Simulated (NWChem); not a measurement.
Energy and gradient calculation of CH6FNSn (part 2 of 3)

Continued. System: CH6FNSn, SMILES [CH3][SnH]([NH2])[F]. Method: MP2/def2-SVP, RHF, core potentials def2-SVP (NWChem 7.3.0). The geometry comes from this level: PBE0-D4/def2-TZVP.

Geometry of the input (Å):
```
C  -1.0233  1.1869  0.3056
Sn -0.0126  -0.4241  -0.6328
N  1.5222  -1.0852  0.4658
F  -1.3086  -1.8554  -0.5934
H  -1.1915  0.9354  1.3529
H  -0.4324  2.1007  0.2428
H  -1.9853  1.3425  -0.1813
H  0.4133  -0.3293  -2.2803
H  1.7197  -0.6107  1.3332
H  2.3816  -1.3120  -0.0097
```

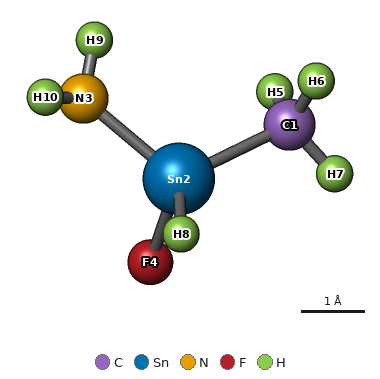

Figure 1. The structure (ball-and-stick view, seen at a tilt; atoms are numbered from 1 in the order of the input). Sticks mark near contacts.

## What the program printed, continued
```
 Vector   21  Occ=2.000000D+00  E=-5.666459D-01
              MO Center= -1.3D+00, -7.6D-01, -3.2D-01, r^2= 3.2D+00
   Bfn.  Coefficient  Atom+Function         Bfn.  Coefficient  Atom+Function
  ----- ------------  ---------------      ----- ------------  ---------------
    58      0.385846   4 F  px               59     -0.323077   4 F  py
    61     -0.287307   4 F  px               62      0.241055   4 F  py
    79     -0.226601   7 H  s                 4      0.212146   1 C  px

 Vector   22  Occ=2.000000D+00  E=-5.451979D-01
              MO Center= -4.6D-01, -9.9D-01, -3.7D-01, r^2= 3.7D+00
   Bfn.  Coefficient  Atom+Function         Bfn.  Coefficient  Atom+Function
  ----- ------------  ---------------      ----- ------------  ---------------
    58      0.369366   4 F  px               59      0.287249   4 F  py
    61     -0.274950   4 F  px               62     -0.215354   4 F  py
    44      0.182678   3 N  px               25      0.173238   2 Sn px

 Vector   23  Occ=2.000000D+00  E=-4.902840D-01
              MO Center=  4.9D-01, -6.7D-01, -5.1D-01, r^2= 3.7D+00
   Bfn.  Coefficient  Atom+Function         Bfn.  Coefficient  Atom+Function
  ----- ------------  ---------------      ----- ------------  ---------------
    44      0.305573   3 N  px               84     -0.237127   8 H  s
    47     -0.219711   3 N  px               27      0.193677   2 Sn pz
    43      0.193390   3 N  s                85     -0.170903   8 H  s
    60      0.159772   4 F  pz               26     -0.155950   2 Sn py

 Vector   24  Occ=2.000000D+00  E=-4.356034D-01
              MO Center= -3.5D-01,  2.5D-01, -5.3D-01, r^2= 3.5D+00
   Bfn.  Coefficient  Atom+Function         Bfn.  Coefficient  Atom+Function
  ----- ------------  ---------------      ----- ------------  ---------------
     5      0.257536   1 C  py               84      0.252070   8 H  s
    27     -0.240310   2 Sn pz               85      0.224528   8 H  s
    26     -0.184795   2 Sn py                6      0.178009   1 C  pz
     8      0.178106   1 C  py                4     -0.166315   1 C  px

 Vector   25  Occ=2.000000D+00  E=-4.003678D-01
              MO Center=  1.2D+00, -9.3D-01,  3.5D-01, r^2= 2.1D+00
   Bfn.  Coefficient  Atom+Function         Bfn.  Coefficient  Atom+Function
  ----- ------------  ---------------      ----- ------------  ---------------
    45      0.476584   3 N  py               48     -0.435983   3 N  py
    46     -0.205021   3 N  pz               49      0.184890   3 N  pz

 Vector   26  Occ=0.000000D+00  E= 1.268979D-01
              MO Center=  6.1D-01,  5.3D-01, -2.8D-01, r^2= 5.4D+00
   Bfn.  Coefficient  Atom+Function         Bfn.  Coefficient  Atom+Function
  ----- ------------  ---------------      ----- ------------  ---------------
     3      1.511000   1 C  s                18     -1.195351   2 Sn s
    43      0.720878   3 N  s                29     -0.680148   2 Sn py
    28     -0.480872   2 Sn px               85      0.465188   8 H  s
    75     -0.436577   6 H  s                70     -0.419383   5 H  s
    80     -0.414235   7 H  s                48      0.249402   3 N  py

 Vector   27  Occ=0.000000D+00  E= 1.458913D-01
              MO Center=  4.1D-01, -5.2D-01, -6.7D-01, r^2= 6.9D+00
   Bfn.  Coefficient  Atom+Function         Bfn.  Coefficient  Atom+Function
  ----- ------------  ---------------      ----- ------------  ---------------
     3      1.074735   1 C  s                43     -1.065459   3 N  s
    29     -0.894331   2 Sn py               28      0.758396   2 Sn px
    95      0.394592  10 H  s                90      0.388763   9 H  s
    18     -0.292837   2 Sn s                30      0.273347   2 Sn pz
    70     -0.268897   5 H  s                85      0.181439   8 H  s

 Vector   28  Occ=0.000000D+00  E= 1.496642D-01
              MO Center= -5.6D-01, -3.8D-01, -3.7D-01, r^2= 6.0D+00
   Bfn.  Coefficient  Atom+Function         Bfn.  Coefficient  Atom+Function
  ----- ------------  ---------------      ----- ------------  ---------------
     3      1.270840   1 C  s                28      0.744478   2 Sn px
    18     -0.542374   2 Sn s                70     -0.518030   5 H  s
    75     -0.500730   6 H  s                80     -0.448568   7 H  s
    29      0.437636   2 Sn py               43      0.419418   3 N  s
    57      0.419281   4 F  s                90     -0.400449   9 H  s

 Vector   29  Occ=0.000000D+00  E= 2.037824D-01
              MO Center= -1.2D-01, -1.1D-01, -6.8D-01, r^2= 6.0D+00
   Bfn.  Coefficient  Atom+Function         Bfn.  Coefficient  Atom+Function
  ----- ------------  ---------------      ----- ------------  ---------------
    85      1.480660   8 H  s                 3     -1.289795   1 C  s
    30      1.094773   2 Sn pz               18     -0.864049   2 Sn s
    17     -0.556507   2 Sn s                75      0.556245   6 H  s
    80      0.533177   7 H  s                70      0.515935   5 H  s
    27      0.263794   2 Sn pz               28     -0.261891   2 Sn px

 Vector   30  Occ=0.000000D+00  E= 2.341460D-01
              MO Center= -1.6D-01,  3.8D-01, -2.4D-01, r^2= 8.0D+00
   Bfn.  Coefficient  Atom+Function         Bfn.  Coefficient  Atom+Function
  ----- ------------  ---------------      ----- ------------  ---------------
    75      1.322938   6 H  s                30     -1.104921   2 Sn pz
    80      0.871056   7 H  s                 8     -0.865786   1 C  py
     3     -0.717790   1 C  s                17     -0.692797   2 Sn s
    70     -0.622003   5 H  s                 9      0.507855   1 C  pz
    85     -0.432462   8 H  s                95      0.424107  10 H  s

 Vector   31  Occ=0.000000D+00  E= 2.390119D-01
              MO Center= -4.4D-02,  8.9D-01,  8.1D-03, r^2= 8.0D+00
   Bfn.  Coefficient  Atom+Function         Bfn.  Coefficient  Atom+Function
  ----- ------------  ---------------      ----- ------------  ---------------
    75      1.638956   6 H  s                 7     -0.940516   1 C  px
    80     -0.919244   7 H  s                90     -0.764017   9 H  s
    95     -0.706350  10 H  s                30      0.610157   2 Sn pz
    43      0.536152   3 N  s                 8     -0.532915   1 C  py
    28      0.414577   2 Sn px               47      0.396685   3 N  px

 Vector   32  Occ=0.000000D+00  E= 2.522177D-01
              MO Center= -7.2D-01,  4.9D-01,  4.9D-01, r^2= 6.2D+00
   Bfn.  Coefficient  Atom+Function         Bfn.  Coefficient  Atom+Function
  ----- ------------  ---------------      ----- ------------  ---------------
    70      1.656845   5 H  s                80     -1.086419   7 H  s
     9     -1.039012   1 C  pz               30     -0.890503   2 Sn pz
    90      0.708674   9 H  s                17     -0.496518   2 Sn s
    75      0.468966   6 H  s                85     -0.459250   8 H  s
     7     -0.302706   1 C  px                3     -0.299350   1 C  s

 Vector   33  Occ=0.000000D+00  E= 2.572866D-01
              MO Center=  6.9D-01, -4.4D-01, -2.9D-01, r^2= 9.0D+00
   Bfn.  Coefficient  Atom+Function         Bfn.  Coefficient  Atom+Function
  ----- ------------  ---------------      ----- ------------  ---------------
    95     -1.529402  10 H  s                80      1.484103   7 H  s
     3     -0.758090   1 C  s                 7      0.748631   1 C  px
    28      0.667952   2 Sn px               29     -0.634402   2 Sn py
    43      0.503231   3 N  s                47      0.479100   3 N  px
    85     -0.416217   8 H  s                70      0.399787   5 H  s

 Vector   34  Occ=0.000000D+00  E= 2.641202D-01
              MO Center=  7.1D-01, -6.1D-02,  1.2D+00, r^2= 6.9D+00
   Bfn.  Coefficient  Atom+Function         Bfn.  Coefficient  Atom+Function
  ----- ------------  ---------------      ----- ------------  ---------------
    90     -1.549519   9 H  s                70      1.426341   5 H  s
     3     -0.834244   1 C  s                49      0.628654   3 N  pz
     9     -0.605501   1 C  pz               80      0.528284   7 H  s
    95      0.486550  10 H  s                75     -0.442423   6 H  s
    28      0.434753   2 Sn px               29     -0.427337   2 Sn py

 Vector   35  Occ=0.000000D+00  E= 3.367536D-01
              MO Center=  1.5D-01, -1.7D-01, -6.3D-01, r^2= 7.1D+00
   Bfn.  Coefficient  Atom+Function         Bfn.  Coefficient  Atom+Function
  ----- ------------  ---------------      ----- ------------  ---------------
    18      2.908590   2 Sn s                17     -1.817692   2 Sn s
    75     -0.893095   6 H  s                95     -0.807702  10 H  s
    80     -0.722937   7 H  s                 3      0.681309   1 C  s
     8      0.475082   1 C  py               27      0.476057   2 Sn pz
    70     -0.453395   5 H  s                47      0.396672   3 N  px

 Vector   36  Occ=0.000000D+00  E= 4.029122D-01
              MO Center= -2.5D-01, -1.7D-01, -1.7D-01, r^2= 5.9D+00
   Bfn.  Coefficient  Atom+Function         Bfn.  Coefficient  Atom+Function
  ----- ------------  ---------------      ----- ------------  ---------------
    18      1.444701   2 Sn s                17     -1.287348   2 Sn s
    30      1.220038   2 Sn pz               27     -1.153935   2 Sn pz
    70     -0.697529   5 H  s                90     -0.613636   9 H  s
    29      0.404868   2 Sn py               95      0.363264  10 H  s
    25      0.335136   2 Sn px               28     -0.331086   2 Sn px

 Vector   37  Occ=0.000000D+00  E= 4.408354D-01
              MO Center=  7.8D-02, -6.1D-01, -5.9D-01, r^2= 4.7D+00
   Bfn.  Coefficient  Atom+Function         Bfn.  Coefficient  Atom+Function
  ----- ------------  ---------------      ----- ------------  ---------------
    29     -1.331766   2 Sn py               26      1.322922   2 Sn py
    75      0.653288   6 H  s                 3      0.391369   1 C  s
    18     -0.324925   2 Sn s                36      0.302231   2 Sn d -2
    70     -0.259944   5 H  s                90      0.257808   9 H  s
    17     -0.248501   2 Sn s                39     -0.249440   2 Sn d  1

 Vector   38  Occ=0.000000D+00  E= 4.533739D-01
              MO Center= -2.0D-01, -2.5D-01, -7.8D-01, r^2= 4.9D+00
   Bfn.  Coefficient  Atom+Function         Bfn.  Coefficient  Atom+Function
  ----- ------------  ---------------      ----- ------------  ---------------
    28      1.479837   2 Sn px               25     -1.334256   2 Sn px
    80      0.687416   7 H  s                30      0.504271   2 Sn pz
    95     -0.486360  10 H  s                27     -0.363763   2 Sn pz
    18      0.322141   2 Sn s                43     -0.318062   3 N  s
    39     -0.314740   2 Sn d  1             36     -0.277918   2 Sn d -2

 Vector   39  Occ=0.000000D+00  E= 4.996471D-01
              MO Center= -2.2D-01, -9.2D-04, -4.4D-01, r^2= 3.9D+00
   Bfn.  Coefficient  Atom+Function         Bfn.  Coefficient  Atom+Function
  ----- ------------  ---------------      ----- ------------  ---------------
    85     -0.507409   8 H  s                39     -0.494348   2 Sn d  1
    38      0.480579   2 Sn d  0             79      0.376289   7 H  s
    40     -0.351624   2 Sn d  2             74     -0.331527   6 H  s
     7      0.325227   1 C  px               80     -0.304346   7 H  s
    37      0.297180   2 Sn d -1             75      0.261009   6 H  s

 Vector   40  Occ=0.000000D+00  E= 5.584194D-01
              MO Center= -2.3D-01, -1.8D-01, -2.9D-01, r^2= 3.9D+00
   Bfn.  Coefficient  Atom+Function         Bfn.  Coefficient  Atom+Function
  ----- ------------  ---------------      ----- ------------  ---------------
    40      0.666430   2 Sn d  2             37      0.554688   2 Sn d -1
    69     -0.383750   5 H  s                70      0.375334   5 H  s
    30     -0.337457   2 Sn pz                9      0.277188   1 C  pz
    29      0.269368   2 Sn py               74      0.256091   6 H  s
    85     -0.252701   8 H  s                35     -0.247897   2 Sn d  2

 center of mass
 --------------
 x =  -0.18341907 y =  -0.94024092 z =  -0.84146552

 moments of inertia (a.u.)
 ------------------
         432.365924318928          29.201290162314         -51.911676614651
          29.201290162314         442.683391693571         -49.618109257951
         -51.911676614651         -49.618109257951         635.568285931913

  Mulliken analysis of the total density
  --------------------------------------

    Atom       Charge   Shell Charges
 -----------   ------   -------------------------------------------------------
    1 C    6     6.40   1.99  0.83  0.35  2.02  1.18  0.02
    2 Sn  22    20.73   0.41  1.60  0.84  0.10  2.76  3.25  1.21  0.29  9.80  0.48
    3 N    7     7.62   1.99  0.94  0.55  2.37  1.77  0.01
    4 F    9     9.60   1.99  1.10  0.87  3.31  2.32  0.00
    5 H    1     0.92   0.74  0.16  0.03
    6 H    1     0.93   0.74  0.16  0.03
    7 H    1     0.92   0.74  0.15  0.03
    8 H    1     1.18   0.69  0.48  0.01
    9 H    1     0.86   0.71  0.10  0.05
   10 H    1     0.85   0.71  0.10  0.05

       Multipole analysis of the density wrt the origin
       ------------------------------------------------

     L   x y z        total         open         nuclear
     -   - - -        -----         ----         -------
     0   0 0 0     -0.000000      0.000000     50.000000

     1   1 0 0      0.934756      0.000000    -12.535686
     1   0 1 0      1.483733      0.000000    -46.066228
     1   0 0 1      0.070758      0.000000    -25.908899

     2   2 0 0    -31.894197      0.000000    186.645844
     2   1 1 0     -3.512924      0.000000    -20.999061
     2   1 0 1     -0.724967      0.000000     36.500584
     2   0 2 0    -38.212851      0.000000    217.579521
     2   0 1 1     -0.242615      0.000000     56.896332
     2   0 0 2    -31.572584      0.000000     81.981925

                   NWChem MP2 Semi-direct Energy/Gradient Module
                   ---------------------------------------------

  Basis functions       =     98
  Molecular orbitals    =     98
  Frozen core           =      7
  Frozen virtuals       =      0
  Active alpha occupied =     18
  Active beta occupied  =     18
  Active alpha virtual  =     73
  Active beta virtual   =     73
  Use MO symmetry       = F
  Use skeleton AO sym   = F

  AO/Fock/Back tols     =   1.0D-11  1.0D-11  1.0D-11

 GA uses MA = F    GA memory limited = T

 Available:
  local mem=  1.26D+08
 global mem=  1.44D+08
 local disk=  0.00D+00
   1 passes of  18:        5242880                     422885                  32238460.
   1 passes of  18: M    126146849           G      144128624           F     120903969.

 Semi-direct pass number   1 of   1  for RHF alpha+beta  at       14.0s
 Done moints_semi at       16.7s
 Done maket at       16.9s
 Done pijab at       16.9s
 Done wijab at       17.0s
 Done lai at       17.3s
 Done nonsep at       23.9s
 Done multipass loop at       23.9s

          -------------------------------------------
          SCF energy                -408.461545022002
          Correlation energy          -0.622727293968
          Singlet pairs               -0.390628359245
          Triplet pairs               -0.232098934722
          Total MP2 energy          -409.084272315970
          -------------------------------------------

          ---------------------------------------------------
                    Spin Component Scaled (SCS) MP2
          Same spin pairs                     -0.154732623148
          Same spin scaling factor             0.333333333333
          Opposite spin pairs                 -0.467994670819
          Opposite spin scaling fact.          1.200000000000
          SCS-MP2 correlation energy          -0.613171146033
          Total SCS-MP2 energy              -409.074716168035
          ---------------------------------------------------

 Start laifock at       23.9s
 Done laifock at       24.8s
                                NWChem CPHF Module
                                ------------------

    scftype = RHF
    nclosed =   25
      nopen =    0
  variables =     1825
  tolerance =   1.0D-06
  max. iter =  100

 SCF residual:    6.9157929331944733E-009

            ----- linear solve (tol: 1.0E-06 prod-acc: 3.0E-14) -----

               iter nbas    rnorm     rnorm-scal   ratio     time
               ---- ---- ----------- ----------- --------- -------
                  1    1  4.5041E-02  3.4635E-01    0.0000    26.3
                  2    2  7.9447E-03  6.1092E-02    0.1764    27.1
                  3    3  2.3053E-03  1.7727E-02    0.2902    27.9
                  4    4  7.9348E-04  6.1016E-03    0.3442    28.6
                  5    5  2.4553E-04  1.8880E-03    0.3094    29.3
                  6    6  4.8585E-05  3.7360E-04    0.1979    30.0
                  7    7  1.2869E-05  9.8960E-05    0.2649    30.7
                  8    8  4.7993E-06  3.6905E-05    0.3729    31.4
                  9    9  1.6163E-06  1.2429E-05    0.3368    32.1
                 10   10  5.0883E-07  3.9127E-06    0.3148    32.7
                 11   11  1.0523E-07  8.0915E-07    0.2068    33.3

 CPHF converged to   8.1D-07 in   11 iters

 Start make_tot_dens at       33.3s
 Done make_tot_dens at       33.3s
                Dipole Moments (a.u.)
                --------------
         Nuclear       SCF       SCF+MP2
       ----------- ----------- -----------
 X     -12.535686    0.934756    0.889326
 Y     -46.066228    1.483733    1.303248
 Z     -25.908899    0.070758    0.126329

 MP2 RHF      natural orbital occupation numbers

              1
    1    2.0000
    2    2.0000
    3    2.0000
    4    2.0000
    5    2.0000
    6    2.0000
    7    2.0000
    8    1.9983
    9    1.9982
   10    1.9981
   11    1.9979
   12    1.9979
   13    1.9891
   14    1.9834
   15    1.9814
   16    1.9775
   17    1.9753
   18    1.9748
   19    1.9707
   20    1.9685
   21    1.9679
   22    1.9669
   23    1.9654
   24    1.9625
   25    1.9568
   26    0.0365
   27    0.0285
   28    0.0250
   29    0.0221
   30    0.0209
   31    0.0182
   32    0.0170
   33    0.0167
   34    0.0162
   35    0.0142
   36    0.0131
   37    0.0121
   38    0.0097
   39    0.0083
   40    0.0078
   41    0.0075
   42    0.0067
   43    0.0064
   44    0.0060
   45    0.0060
   46    0.0058
   47    0.0054
   48    0.0051
   49    0.0040
   50    0.0037
   51    0.0036
   52    0.0035
   53    0.0034
   54    0.0032
   55    0.0031
   56    0.0029
   57    0.0023
   58    0.0020
   59    0.0019
   60    0.0016
   61    0.0014
   62    0.0012
   63    0.0011
   64    0.0011
   65    0.0011
   66    0.0010
   67    0.0010
   68    0.0009
   69    0.0009
   70    0.0009
   71    0.0009
   72    0.0008
   73    0.0008
   74    0.0006
   75    0.0006
   76    0.0006
   77    0.0006
   78    0.0006
   79    0.0005
   80    0.0005
   81    0.0004
   82    0.0004
   83    0.0003
   84    0.0003
   85    0.0003
   86    0.0002
   87    0.0001
   88    0.0001
   89    0.0001
   90    0.0001
   91    0.0001
   92    0.0000
   93    0.0000
   94    0.0000
   95    0.0000
   96   -0.0001
   97   -0.0001
   98   -0.0004

  MP2 natural orbitals output to ./ch6fnsn.mp2nos

                         mp2 ENERGY GRADIENTS

    atom               coordinates                        gradient
                 x          y          z           x          y          z
   1 C      -1.933757   2.242916   0.577500   -0.002442   0.001066   0.002357
   2 Sn     -0.023811  -0.801433  -1.195819   -0.001899  -0.003147   0.005177
   3 N       2.876541  -2.050731   0.880234    0.000920   0.001689  -0.000344
   4 F      -2.472895  -3.506198  -1.121363    0.007255   0.007762   0.000427
   5 H      -2.251609   1.767650   2.556610    0.000962   0.000868  -0.005293
   6 H      -0.817118   3.969747   0.458825   -0.002195  -0.005187  -0.000169
   7 H      -3.751673   2.536957  -0.342607    0.005175  -0.001457   0.001967
   8 H       0.781024  -0.622287  -4.309142   -0.000105  -0.001182  -0.000784
   9 H       3.249762  -1.154056   2.519383   -0.001723  -0.002391  -0.005685
  10 H       4.500571  -2.479320  -0.018330   -0.005948   0.001979   0.002349

                 ----------------------------------------
                 |  Time  |  1-e(secs)   |  2-e(secs)   |
                 ----------------------------------------
                 |  CPU   |       0.05   |       4.71   |
                 ----------------------------------------
                 |  WALL  |       0.05   |       4.71   |
                 ----------------------------------------
 -----------------------
 Task  times  cpu:       38.9s     wall:       38.9s
 Total times  cpu:       38.9s     wall:       38.9s
```

Cost: the NWChem run behind this (10 atoms in its input) took 40 s of wall time on one thread of Intel Xeon 6975P-C (Granite Rapids). The command was `nwchem ch6fnsn.nw > ch6fnsn.out`. The host was shared, so the time is rough.
